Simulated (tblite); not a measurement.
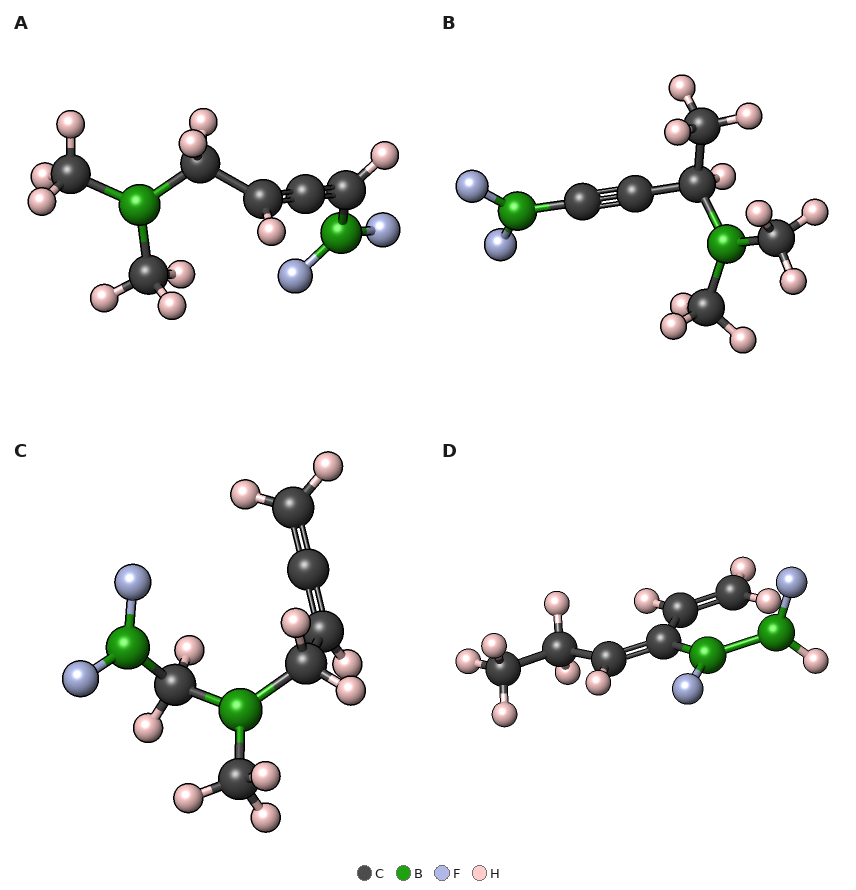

Simulated data, not a measurement (program: tblite).

**Match each picture to its SMILES.**
(1) CB(C)CC=C=CB(F)F
(2) C=C=CCB(C)CB(F)F
(3) C=C/C(=C\CC)B(F)BF
(4) CB(C)[C@H](C)C#CB(F)F

A is (1), B is (4), C is (2), D is (3).

Run times: 4 timed runs behind this (inputs of 20 atoms) took 0.8 to 0.82 s of wall time each, on one thread of Arm Neoverse V1. The hosts were shared, so the times are rough.
